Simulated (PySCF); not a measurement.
# C2H5O− (SMILES CC[O-]) at 6 levels

We compute a comparison of 6 runs (BHLYP/def2-SVPD, BLYP/def2-SVPD, CAM-B3LYP/def2-SVPD, M06-L/def2-SVPD, PBE0/def2-SVPD, r2SCAN/def2-SVPD) of C2H5O−. Input form: a Python script.

Program for the calculation: PySCF 2.14.0.

2 further runs of the same task are left out: 2 set aside as unsound or not needed. Runs told in other sessions of the task aren't counted.

### 1 The system as given

C2H5O−: 8 atoms, total charge -1, spin state singlet. As SMILES, `CC[O-]`. The C1–C2 distance was set to 2.842 Å, away from the relaxed value. At this shape a bond of the SMILES string is far longer than usual.

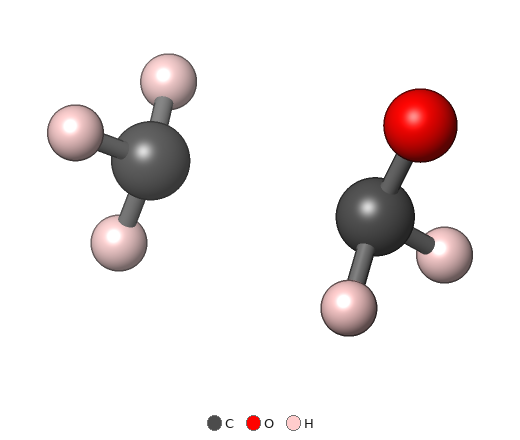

The structure, seen from a chosen angle (carbon dark grey, oxygen red, hydrogen pink).

### 2 The energy at BHLYP/def2-SVPD (run 1)

input.py reads:

```python
from pyscf import gto, dft

mol = gto.M(
    atom='''
C   -1.185414   1.526109  -0.688441
C    0.477670  -0.570660   0.267650
O    1.695330  -0.242880   0.563060
H   -2.193834   1.162829  -0.907071
H   -0.754694   1.948319  -1.595851
H   -1.245604   2.314679   0.061159
H    0.380600  -1.390740  -0.549500
H   -0.130580  -1.020160   1.149300
''',
    basis='def2-svpd',
    charge=-1,
    max_memory=1860,
    verbose=4,
)

mf = dft.RKS(mol, xc='bhandhlyp')
mf.conv_tol = 1e-10
mf.grids.level = 5
mf.kernel()
if not mf.converged:
    mf = mf.newton().run(mf.mo_coeff, mf.mo_occ)

energy = mf.e_tot
print('Final energy', energy)
```

On the command line:

```sh
$ OMP_NUM_THREADS=1 python input.py
```

What it wrote:

```text
<dir> SyntaxWarning: invalid escape sequence '\W'
  S = {(paw_set(r)[0], bool(re.search(r"spin_orbit\W+true|paw_fr", str((r.get("files") or {}).get("input") or "")) or re.search("(?i)spin.orbit\W+(value\W+)?(true|yes)|value\W+spin-orbit", json.dumps(r.get("inputs"), default=str)))) for r in records}

PySCF version 2.14.0

[... 78 lines left out ...]
converged SCF energy = -154.120778599466
Final energy -154.120778599466
```

It took 20 s on 1 thread of Arm Neoverse V1, shared host; peak memory 0.52 GiB.

### 3 A single-point energy at BLYP/def2-SVPD (run 2)

start.xyz reads:

```xyz
8
C2H5O
C     -1.185414     1.526109    -0.688441
C      0.477670    -0.570660     0.267650
O      1.695330    -0.242880     0.563060
H     -2.193834     1.162829    -0.907071
H     -0.754694     1.948319    -1.595851
H     -1.245604     2.314679     0.061159
H      0.380600    -1.390740    -0.549500
H     -0.130580    -1.020160     1.149300
```

input.py reads:

```python
from pyscf import gto, dft

molecule = gto.M(
    atom='start.xyz',
    spin=0,
    basis='def2-svpd',
    max_memory=1860,
    verbose=3,
    charge=-1,
)

myscf = dft.RKS(molecule, xc='blyp')
myscf.conv_tol = 1e-10
myscf.grids.level = 5
myscf.kernel()
if not myscf.converged:
    myscf = myscf.newton().run(myscf.mo_coeff, myscf.mo_occ)

e_tot = myscf.e_tot
print('Final energy', e_tot)
```

On the command line:

```sh
$ OMP_NUM_THREADS=1 python input.py
```

What it wrote:

```text
<dir> SyntaxWarning: invalid escape sequence '\W'
  S = {(paw_set(r)[0], bool(re.search(r"spin_orbit\W+true|paw_fr", str((r.get("files") or {}).get("input") or "")) or re.search("(?i)spin.orbit\W+(value\W+)?(true|yes)|value\W+spin-orbit", json.dumps(r.get("inputs"), default=str)))) for r in records}
converged SCF energy = -154.19567107741
Final energy -154.19567107740966
```

Wall time 22 s (1 thread of Arm Neoverse V1, shared host); peak memory 0.52 GiB.

### 4 The energy at CAM-B3LYP/def2-SVPD (run 3)

run.py reads:

```python
from pyscf import gto, dft

mol = gto.M(
    atom=[
    ('C', (-1.185414, 1.526109, -0.688441)),
    ('C', (0.477670, -0.570660, 0.267650)),
    ('O', (1.695330, -0.242880, 0.563060)),
    ('H', (-2.193834, 1.162829, -0.907071)),
    ('H', (-0.754694, 1.948319, -1.595851)),
    ('H', (-1.245604, 2.314679, 0.061159)),
    ('H', (0.380600, -1.390740, -0.549500)),
    ('H', (-0.130580, -1.020160, 1.149300)),
],
    verbose=3,
    spin=0,
    charge=-1,
    basis='def2-svpd',
    max_memory=1860,
)

mf = dft.RKS(mol)
mf.xc = 'cam-b3lyp'
mf.grids.level = 5
mf.conv_tol = 1e-10
mf.kernel()
if not mf.converged:
    mf = mf.newton().run(mf.mo_coeff, mf.mo_occ)

e_tot = mf.e_tot
print('Final energy', e_tot)
```

On the command line:

```sh
$ OMP_NUM_THREADS=1 python run.py
```

What it wrote:

```text
<dir> SyntaxWarning: invalid escape sequence '\W'
  S = {(paw_set(r)[0], bool(re.search(r"spin_orbit\W+true|paw_fr", str((r.get("files") or {}).get("input") or "")) or re.search("(?i)spin.orbit\W+(value\W+)?(true|yes)|value\W+spin-orbit", json.dumps(r.get("inputs"), default=str)))) for r in records}
converged SCF energy = -154.153903166015
Final energy -154.1539031660153
```

Run time: 30 s. Hardware: 1 thread of Arm Neoverse V1, shared host; peak memory 0.52 GiB.

Runs 4 to 5 aren't shown in full; the table further down has their settings and results.

### 5 A single-point energy at r2SCAN/def2-SVPD (run 6)

run.py reads:

```python
from pyscf import gto, dft

mol = gto.M(
    atom='''
C     -1.185414     1.526109    -0.688441
C      0.477670    -0.570660     0.267650
O      1.695330    -0.242880     0.563060
H     -2.193834     1.162829    -0.907071
H     -0.754694     1.948319    -1.595851
H     -1.245604     2.314679     0.061159
H      0.380600    -1.390740    -0.549500
H     -0.130580    -1.020160     1.149300
''',
    basis='def2-svpd',
    verbose=3,
    spin=0,
    charge=-1,
    max_memory=1860,
)

mf = dft.RKS(mol, xc='r2scan')
mf.grids.level = 5
mf.conv_tol = 1e-10
mf.kernel()
if not mf.converged:
    mf = mf.newton().run(mf.mo_coeff, mf.mo_occ)

etot = mf.e_tot
print(f'total energy: {etot:.8f} hartree')
```

On the command line:

```sh
$ OMP_NUM_THREADS=1 python run.py
```

What it wrote:

```text
<dir> SyntaxWarning: invalid escape sequence '\W'
  S = {(paw_set(r)[0], bool(re.search(r"spin_orbit\W+true|paw_fr", str((r.get("files") or {}).get("input") or "")) or re.search("(?i)spin.orbit\W+(value\W+)?(true|yes)|value\W+spin-orbit", json.dumps(r.get("inputs"), default=str)))) for r in records}
converged SCF energy = -154.144115108593
total energy: -154.14411511 hartree
```

Wall time 48 s (1 thread of Arm Neoverse V1, shared host); peak memory 0.57 GiB.

### 6 All runs side by side

| run | level | energy (Eh) | HOMO energy (eV) | LUMO energy (eV) | HOMO–LUMO gap (eV) | wall time |
| --- | --- | --- | --- | --- | --- | --- |
| 1 | BHLYP/def2-SVPD | -154.120779 | -0.57 | 4.70 | 5.26 | 20 s |
| 2 | BLYP/def2-SVPD | -154.195671 | 1.14 | 3.17 | 2.03 | 22 s |
| 3 | CAM-B3LYP/def2-SVPD | -154.153903 | -0.94 | 4.81 | 5.74 | 30 s |
| 4 | M06-L/def2-SVPD | -154.212110 | 0.99 | 3.32 | 2.32 | 51 s |
| 5 | PBE0/def2-SVPD | -154.048067 | 0.20 | 3.90 | 3.70 | 20 s |
| 6 | r2SCAN/def2-SVPD | -154.144115 | 0.91 | 3.27 | 2.36 | 48 s |

### 7 Outcome

```
                                                    quantity          value
                                         run 6: total energy  -154.14412 Eh
                                          run 6: HOMO energy        0.91 eV
                                          run 6: LUMO energy        3.27 eV
run 6: HOMO–LUMO gap (to an unbound level, set by the basis)        2.36 eV
```

**Reading.** The HOMO–LUMO gap runs from 2.03 eV (BLYP/def2-SVPD) to 5.74 eV (CAM-B3LYP/def2-SVPD). The empty levels of an anion lie above zero and hang on the basis. Totals of different functionals can't be ranked against each other. In runs 2, 4, 5, 6 the HOMO lies above zero, from self-interaction, a short basis or an electron that isn't bound. All runs together took 3.2 min, the longest 51 s.
